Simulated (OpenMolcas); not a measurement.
**B2H3Cl (SMILES BBCl) at BP86/ANO-S-MB (C-PCM methylenechloride, population LoProp)**

What is the vertical ionisation energy of B2H3Cl at BP86/ANO-S-MB (C-PCM methylenechloride, population LoProp)? 

The calculation is run with OpenMolcas 26.06.

9 further runs of the same task are left out: 1 that didn't finish, 8 set aside as unsound or not needed.

### 1 Starting point

B2H3Cl has 6 atoms, charge 0, and is taken as a singlet. SMILES: `BBCl`. The coordinates come from a GFN2-xTB relaxation.

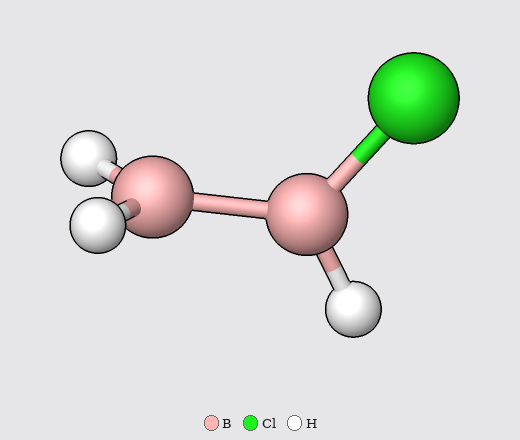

Viewed from a chosen angle; boron pink, chlorine green, hydrogen white.

### 2 The charge distribution at BP86/ANO-S-MB (C-PCM methylenechloride, population LoProp)

Contents of job.inp:

```
&gateway
coord
6
angstrom
B       -0.299650       0.033340      -0.822200
B        0.363990       0.027360       0.678490
Cl      -0.413480      -0.642770       2.046250
H       -0.114810      -0.827100      -1.595300
H       -0.963570       0.916600      -1.211540
H        1.427530       0.492560       0.904300
basis
ANO-S-MB
group
NoSym
rf-input
PCM-Model
Solvent=methylenechloride
Conductor
End of RF-Input
&seward
&scf
ksdft
2
1.0 GGA_X_B88
1.0 GGA_C_P86
prorbitals
1 2
&loprop
nofield
```

On the command line:

```
export MOLCAS_MEM=1860
pymolcas job.inp > job.log
```

Standard output:

```text
--- Start Module: gateway ---
[...]
--- Stop Module: gateway /rc=_RC_ALL_IS_WELL_ ---
[...]
      Basis functions           22
[...]
--- Start Module: scf ---
[...]
       Convergence after  10 Iterations
[...]
::    Total KS-DFT energy                            -511.4978608962
[...]
      Total spin, S                                     0.0000000000
[...]
      Total electronic charge=   30.000000
      Total            charge=   -0.000000
[...]
      Dipole Moment (debye):
      Origin of the operator (angstrom)=   -0.2233   -0.3536    1.1341
                   X=  1.6102E-02               Y=  4.0359E-02               Z= -1.2151E-01           Total=  1.2905E-01
      Quadrupole Moment (debye*angstrom):
[...]
--- Stop Module: scf /rc=_RC_ALL_IS_WELL_ ---
[...]
--- Start Module: loprop ---
[...]
--- Stop Module: loprop /rc=_RC_ALL_IS_WELL_ ---
[...]
```

It took 4.5 s on 1 thread of Arm Neoverse V2, shared host; peak memory 0.36 GiB.

Atomic charges (e):

```csv
atom,Mulliken,program's own
B1,-0.187,-0.141
B2,-0.100,-0.155
Cl3,-0.067,+0.086
H4,+0.103,+0.067
H5,+0.105,+0.068
H6,+0.146,+0.074
```

### 3 The doublet cation

Contents of job.input:

```
&GATEWAY
 Coord
 6
 angstrom
 B       -0.299650       0.033340      -0.822200
 B        0.363990       0.027360       0.678490
 Cl      -0.413480      -0.642770       2.046250
 H       -0.114810      -0.827100      -1.595300
 H       -0.963570       0.916600      -1.211540
 H        1.427530       0.492560       0.904300
 Basis=ANO-S-MB
 Group=NoSym
 RF-Input
 PCM-Model
 Solvent=methylenechloride
 Conductor
 End of RF-Input

&SEWARD

&SCF
 UHF
 Charge=1
 Spin=2
 KSDFT=2
 1.0 GGA_X_B88
 1.0 GGA_C_P86
 PrOrbitals=1 2

&LOPROP
 NoField
```

On the command line:

```
export MOLCAS_MEM=1860
pymolcas job.input > job.log
```

Standard output:

```text
--- Start Module: gateway ---
[...]
--- Stop Module: gateway /rc=_RC_ALL_IS_WELL_ ---
[...]
      Basis functions           22
[...]
--- Start Module: scf ---
[...]
       Convergence after  15 Iterations
[...]
::    Total KS-DFT energy                            -511.1234143850
[...]
      Total spin, S                                     0.5004394609
[...]
      Total electronic charge=   29.000000
      Total            charge=    1.000000
[...]
      Dipole Moment (debye):
      Origin of the operator (angstrom)=   -0.2233   -0.3536    1.1341
                   X=  1.5471E+00               Y=  1.2041E+00               Z= -2.0485E+00           Total=  2.8354E+00
      Center of Charge (angstrom)
[...]
--- Stop Module: scf /rc=_RC_ALL_IS_WELL_ ---
[...]
--- Start Module: loprop ---
[...]
--- Stop Module: loprop /rc=_RC_ALL_IS_WELL_ ---
[...]
```

Run time: 6 s. Hardware: 1 thread of Arm Neoverse V2, shared host; peak memory 0.37 GiB.

Atomic charges (e):

```
atom  Mulliken  program's own
  B1    -0.066         +0.003
  B2    +0.079         +0.041
 Cl3    +0.275         +0.446
  H4    +0.183         +0.126
  H5    +0.186         +0.129
  H6    +0.343         +0.256
```

### 4 What came out

Level: BP86/ANO-S-MB (C-PCM methylenechloride, population LoProp).

```
                                          quantity          value
                      singlet B2H3Cl: total energy  -511.49786 Eh
                     singlet B2H3Cl: dipole moment         0.13 D
                       singlet B2H3Cl: HOMO energy       -8.57 eV
                       singlet B2H3Cl: LUMO energy       -5.24 eV
                     singlet B2H3Cl: HOMO–LUMO gap        3.33 eV
                      doublet cation: total energy  -511.12341 Eh
doublet cation: HOMO energy (highest over α and β)      -12.20 eV
 doublet cation: LUMO energy (lowest over α and β)      -11.67 eV
                              doublet cation: ⟨S²⟩          0.751
vertical ionisation energy (to the doublet cation)      10.189 eV
```

**Reading.** Removing an electron at fixed nuclei costs 10.19 eV (983 kJ/mol). The continuum is in equilibrium with both charges, so this lies below a true vertical value in solution, where the slow polarisation stays frozen. The negative HOMO energy of the first species, 8.57 eV, lies 1.62 eV below that difference. In a minimal basis such a difference can be off by several eV, whatever the method.
